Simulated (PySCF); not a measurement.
**EPR calculation of C$_{5}$H$_{7}$**

C$_{5}$H$_{7}$, multiplicity 2, computed with UKS B3LYP, pcH-1 on C H, non-relativistic, mean-field spin-orbit, GIAO (PySCF 2.14.0).

It belongs to a series of runs on one base structure; here: H added to sp2 C.

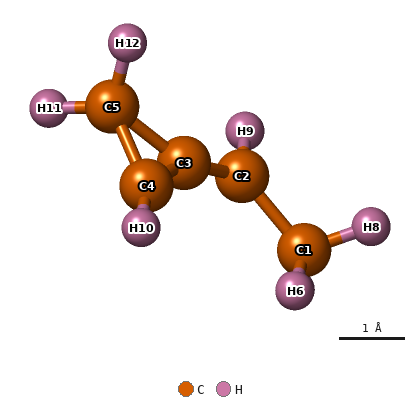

The structure (ball-and-stick view, seen at a tilt; atoms are numbered from 1 in the order of the input).

### Results in brief

- outcome: converged
- total energy: −194.637832 hartree
- ⟨S²⟩: 0.775
- isotropic g: 2.0027
- hardware: 1 CPU thread, shared host
- wall time: 22 s
- peak memory: 0.67 GiB

### The input
```
{"job": {"kind": "epr", "basis": "pcH-1"}, "charge": 0, "multiplicity": 2}
C     -1.944733     0.234474     0.141819
C     -0.706237    -0.578276     0.292802
C      0.518604    -0.113428    -0.022156
C      1.342266     0.862378    -0.475957
C      1.984049    -0.414989    -0.085416
H     -1.710802     1.217814    -0.257094
H     -2.648916    -0.262373    -0.527695
H     -2.444252     0.352165     1.105158
H     -0.814801    -1.583620     0.674574
H      1.505406     1.839809    -0.852595
H      2.360233    -1.085162    -0.853885
H      2.560382    -0.469478     0.834417
```

The first line tells a small driver script what to run in PySCF; the rest is the geometry in Å.

Run as:
```bash
OMP_NUM_THREADS=1 python <driver script> task.json out
```

### What the program printed
```
UKS, coarse grid
  cycle   1  E = -194.59512518  |g| = 2.68e-01
  cycle   2  E = -194.58848019  |g| = 3.02e-01
  cycle   3  E = -194.63677619  |g| = 3.91e-02
  cycle   4  E = -194.63708558  |g| = 3.58e-02
  cycle   5  E = -194.63778157  |g| = 8.06e-03
  cycle   6  E = -194.63782904  |g| = 5.38e-03
  cycle   7  E = -194.63785377  |g| = 1.52e-03
  cycle   8  E = -194.63785574  |g| = 4.84e-04
UKS, final grid
  cycle   1  E = -194.63783135  |g| = 5.61e-04
  cycle   2  E = -194.63783127  |g| = 7.02e-04
  cycle   3  E = -194.63783151  |g| = 7.55e-05
  cycle   4  E = -194.63783151  |g| = 2.64e-05
E = -194.63783151 Eh   <S^2> = 0.7747 (exact 0.7500)
g shifts (ppm)      1          2          3
  rmc          -138       -138       -138
  gc             -3         27         24
  oz_so           4        587        786
  total        -137        476        672
hyperfine (MHz)  atom isotope    a_iso     a_fc   dipolar eigenvalues
    0   13C     -18.39     -18.39     -1.31      0.45      0.85
    1   13C      48.28      48.28    -45.27    -44.19     89.46
    2   13C     -51.56     -51.56    -28.74      7.82     20.92
    3   13C      68.60      68.60    -58.41    -53.93    112.33
    4   13C     -16.51     -16.51     -2.53     -0.01      2.55
    5    1H       1.57       1.57     -2.83     -1.19      4.02
    6    1H      58.07      58.07     -3.06     -2.15      5.21
    7    1H      59.47      59.47     -3.07     -2.15      5.21
    8    1H     -37.01     -37.01    -21.09     -0.79     21.88
    9    1H     -49.56     -49.56    -26.69     -0.33     27.01
   10    1H      54.62      54.62     -2.93     -2.16      5.09
   11    1H      54.48      54.48     -2.93     -2.16      5.10
```

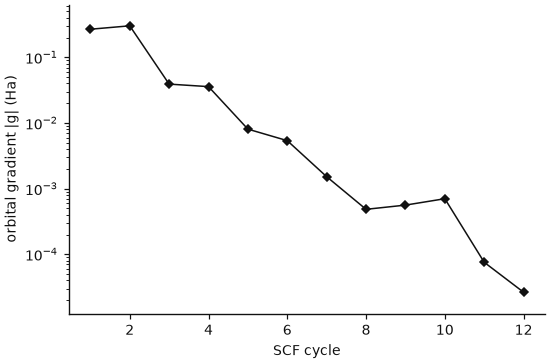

Convergence of the self-consistent field: orbital gradient |g| against the SCF cycle. All cycles printed in the log are drawn one after another.

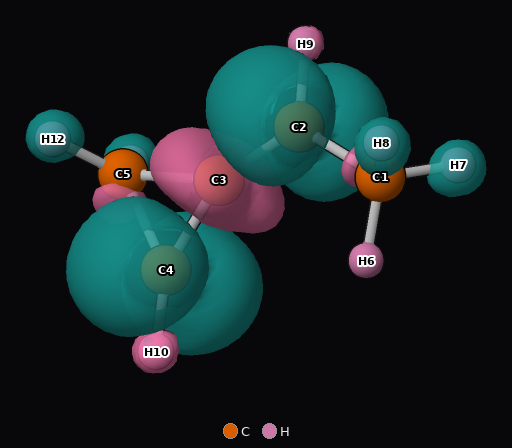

Isosurfaces of the spin density at +0.02 (teal) and −0.02 e/Å³ (pink), seen at a tilt. The unpaired spin (1 electron) lies mostly on C4 (about 0.5) and C2 (about 0.4), in electrons by Hirshfeld's partition.

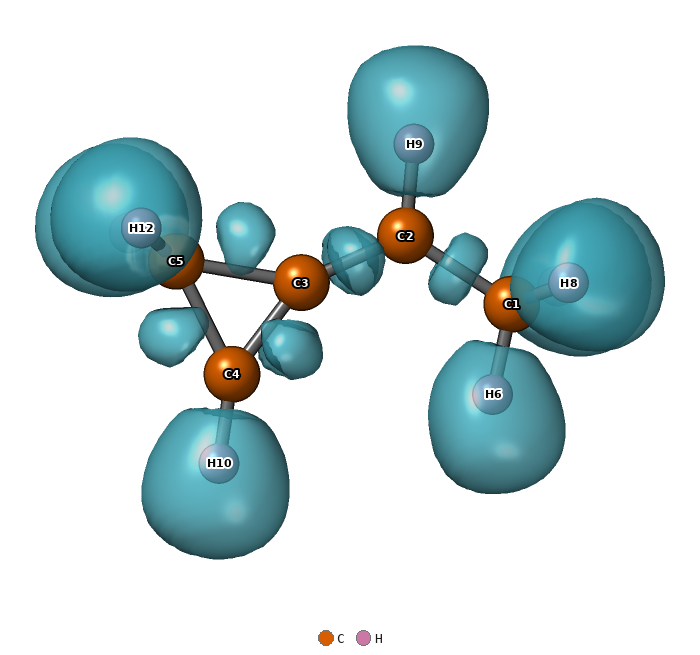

Isosurface of the electron localisation function at 0.8 (cyan), seen face on. Core shells and regions of very low density are left out. The ELF exceeds this value in five regions between bonded C–C atoms (shared pairs) and seven regions around hydrogen nuclei. Values along some short contacts: C–C (1.35 Å): the ELF peaks at about 0.95 between the atoms; a multiple bond by its length, whose ELF region spreads away from the axis. C–H (1.06 Å): the ELF climbs to about 1 towards the hydrogen, as it does in any bond to H (a covalent bond by its length).

Hardware: one thread of Arm Neoverse V1. The machine was shared with other jobs.
